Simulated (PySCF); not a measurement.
# SiHCl3: single-point calculation

SiHCl3, SMILES Cl[SiH](Cl)Cl, computed with CCSD(T)/aug-pcseg-1, RHF (PySCF 2.14.0).

The geometry was optimised with r2SCAN/def2-SVP.

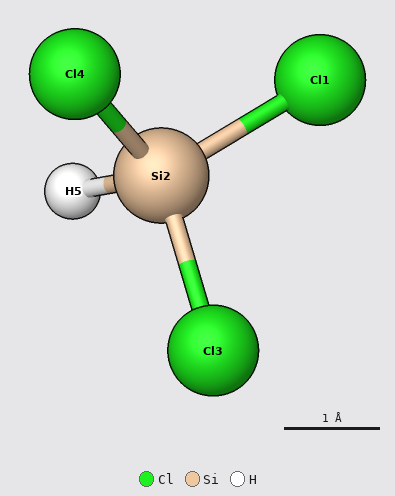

Fig. 1: The structure as given in the input (ball-and-stick view, seen at a tilt; atoms are numbered from 1 in the order of the input).

## The input (input.py)
```python
from pyscf import gto, cc

molecule = gto.M(
    atom=[
    ('Cl', (1.769328, -0.546477, 0.889493)),
    ('Si', (-0.020628, 0.022117, 0.066333)),
    ('Cl', (0.104227, 1.975397, -0.545921)),
    ('Cl', (-0.434729, -1.170240, -1.549836)),
    ('H', (-1.092718, -0.114382, 1.070395)),
],
    verbose=4,
    basis='aug-pcseg-1',
    max_memory=1860,
    spin=0,
)

mf = molecule.RHF()
mf.kernel()

mycc = cc.CCSD(mf, frozen=20)
mycc.kernel()
e_t = mycc.ccsd_t()
e_final = mycc.e_tot + e_t
print('E(%s) = %.9f' % ('CCSD(T)', e_final))
```

Hardware: 1 thread of Intel Xeon @ 2.70GHz, 189 GiB of memory available, shared host.

Launched with:
```bash
OMP_NUM_THREADS=1 python input.py
```

## Log
```
PySCF version 2.14.0

[INPUT] num. atoms = 5
[INPUT] num. electrons = 66
[INPUT] charge = 0
[INPUT] spin (= nelec alpha-beta = 2S) = 0
[INPUT] symmetry False subgroup None
[INPUT] Mole.unit = angstrom
[INPUT] Symbol           X                Y                Z      unit          X                Y                Z       unit  Magmom
[INPUT]  1 Cl     1.769328000000  -0.546477000000   0.889493000000 AA    3.343545344524  -1.032691863374   1.680898159718 Bohr   0.0
[INPUT]  2 Si    -0.020628000000   0.022117000000   0.066333000000 AA   -0.038981270498   0.041795072697   0.125351203021 Bohr   0.0
[INPUT]  3 Cl     0.104227000000   1.975397000000  -0.545921000000 AA    0.196960484785   3.732959317287  -1.031641175649 Bohr   0.0
[INPUT]  4 Cl    -0.434729000000  -1.170240000000  -1.549836000000 AA   -0.821518748406  -2.211433100011  -2.928765577991 Bohr   0.0
[INPUT]  5 H     -1.092718000000  -0.114382000000   1.070395000000 AA   -2.064937751382  -0.216150653580   2.022753395104 Bohr   0.0

nuclear repulsion = 335.700697138544
number of shells = 14
number of NR pGTOs = 223
number of NR cGTOs = 117
basis = aug-pcseg-1
ecp = {}

******** <class 'pyscf.scf.hf.RHF'> ********
method = RHF
initial guess = minao
damping factor = 0
level_shift factor = 0
DIIS = <class 'pyscf.scf.diis.CDIIS'>
diis_start_cycle = 1
diis_space = 8
diis_damp = 0
SCF conv_tol = 1e-09
SCF conv_tol_grad = None
SCF max_cycles = 50
direct_scf = True
direct_scf_tol = 1e-13
Set gradient conv threshold to 3.16228e-05
Initial guess from minao.
init E= -1668.38384385353
  HOMO = -0.387991758662878  LUMO = 0.029152569319332  gap/eV = 11.35108
cycle= 1 E= -1667.98445696631  delta_E= 0.399  |g|= 0.455  |ddm|= 2.68
  HOMO = -0.474393349188674  LUMO = 0.0243901195694551  gap/eV = 13.57259
cycle= 2 E= -1668.03894430538  delta_E= -0.0545  |g|= 0.243  |ddm|= 1.24
  HOMO = -0.468812370848839  LUMO = 0.035288030577898  gap/eV = 13.71727
cycle= 3 E= -1668.05708566349  delta_E= -0.0181  |g|= 0.0297  |ddm|= 0.399
  HOMO = -0.467923982727537  LUMO = 0.0358130986675267  gap/eV = 13.70738
cycle= 4 E= -1668.05762491577  delta_E= -0.000539  |g|= 0.00509  |ddm|= 0.152
  HOMO = -0.468286882170474  LUMO = 0.0356428779197011  gap/eV = 13.71263
cycle= 5 E= -1668.05764536325  delta_E= -2.04e-05  |g|= 0.0014  |ddm|= 0.0186
  HOMO = -0.46840906698452  LUMO = 0.0356937770382006  gap/eV = 13.71734
cycle= 6 E= -1668.05764697979  delta_E= -1.62e-06  |g|= 0.000464  |ddm|= 0.0043
  HOMO = -0.468414994991389  LUMO = 0.0356889952778796  gap/eV = 13.71737
cycle= 7 E= -1668.05764715541  delta_E= -1.76e-07  |g|= 7.73e-05  |ddm|= 0.00182
  HOMO = -0.468425119516314  LUMO = 0.0356920526146394  gap/eV = 13.71773
cycle= 8 E= -1668.05764716026  delta_E= -4.85e-09  |g|= 1.48e-05  |ddm|= 0.000253
  HOMO = -0.468422690519062  LUMO = 0.0356922669282964  gap/eV = 13.71767
cycle= 9 E= -1668.05764716041  delta_E= -1.47e-10  |g|= 3.76e-06  |ddm|= 5.54e-05
  HOMO = -0.468423738633892  LUMO = 0.0356922688060974  gap/eV = 13.71770
Extra cycle  E= -1668.05764716042  delta_E= -1.14e-11  |g|= 1.53e-06  |ddm|= 1.11e-05
converged SCF energy = -1668.05764716042

******** <class 'pyscf.cc.ccsd.CCSD'> ********
CC2 = 0
CCSD nocc = 13, nmo = 97
frozen orbitals 20
max_cycle = 50
direct = 0
conv_tol = 1e-07
conv_tol_normt = 1e-05
diis_space = 6
diis_start_cycle = 0
diis_start_energy_diff = 1e+09
Init t2, MP2 energy = -1668.56762824609  E_corr(MP2) -0.50998108567285
Init E_corr(CCSD) = -0.509981085674117
cycle = 1  E_corr(CCSD) = -0.538869884244271  dE = -0.0288887986  norm(t1,t2) = 0.0525574
cycle = 2  E_corr(CCSD) = -0.547835262885821  dE = -0.00896537864  norm(t1,t2) = 0.0145047
cycle = 3  E_corr(CCSD) = -0.5496438897367  dE = -0.00180862685  norm(t1,t2) = 0.00660016
cycle = 4  E_corr(CCSD) = -0.550713072167969  dE = -0.00106918243  norm(t1,t2) = 0.0020277
cycle = 5  E_corr(CCSD) = -0.550623931102224  dE = 8.91410657e-05  norm(t1,t2) = 0.000545324
cycle = 6  E_corr(CCSD) = -0.550608800201031  dE = 1.51309012e-05  norm(t1,t2) = 0.000146845
cycle = 7  E_corr(CCSD) = -0.550611948995096  dE = -3.14879407e-06  norm(t1,t2) = 5.22997e-05
cycle = 8  E_corr(CCSD) = -0.550612830170772  dE = -8.81175675e-07  norm(t1,t2) = 1.3184e-05
cycle = 9  E_corr(CCSD) = -0.550612839851641  dE = -9.68086922e-09  norm(t1,t2) = 4.5123e-06
CCSD converged
E(CCSD) = -1668.608260000269  E_corr = -0.5506128398516408
CCSD(T) correction = -0.0154569605566975
E(CCSD(T)) = -1668.623716961
```

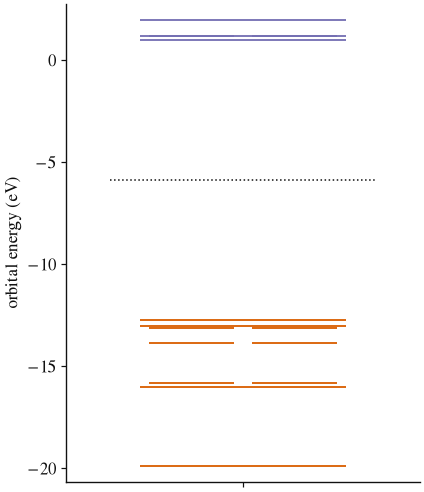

Fig. 2: Orbital energies near the frontier (SCF reference); the dotted line parts filled from empty levels, and levels within 0.02 eV of each other stand side by side. Highest filled −12.75 eV, lowest empty 0.97 eV, 13.72 eV apart.

## Results in brief

| quantity | value |
| --- | --- |
| outcome | converged |
| total energy | −1668.623717 hartree |
| SCF energy | −1668.057647 hartree |
| correlation energy | −0.566070 hartree |
| (T) correction | −0.015457 hartree |
| basis functions | 117 |
| T1 diagnostic | 0.010 |
| HOMO of the SCF reference | −12.75 eV |
| LUMO of the SCF reference | 0.97 eV |
| wall time | 49 s |
| peak memory | 0.87 GiB |
